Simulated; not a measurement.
For At²⁺ in [Xe] 4f14 5d10 6s2 6p3, the spin moment of the 6p shell is fixed at a series of values. Method: scalar-relativistic Kohn-Sham, PBEsol, spin-polarised, spherical densities, finite nucleus; computed with the in-house radial solver. Wanted, and plotted below: the energy and the exchange splitting.

The energy falls with the moment, to −1.81 eV at M = 3 μB, the largest moment run, in line with Hund's first rule (at fractional spins the functional's fractional-spin error adds to the fall). A fit E = −I M²/4 gives an exchange integral I of about 0.80 eV, and the exchange splitting grows nearly in proportion to M, to 2.45 eV (0.82 eV per μB).

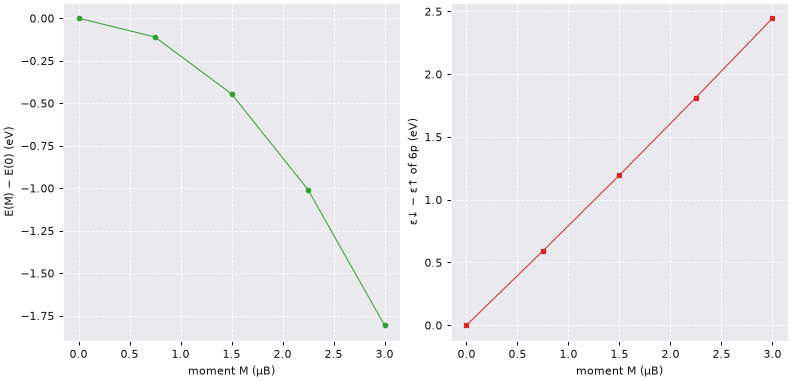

Timing: 5 timed runs behind this took 0.31 to 0.32 s of wall time each (median 0.32 s), on one thread (processor not recorded).
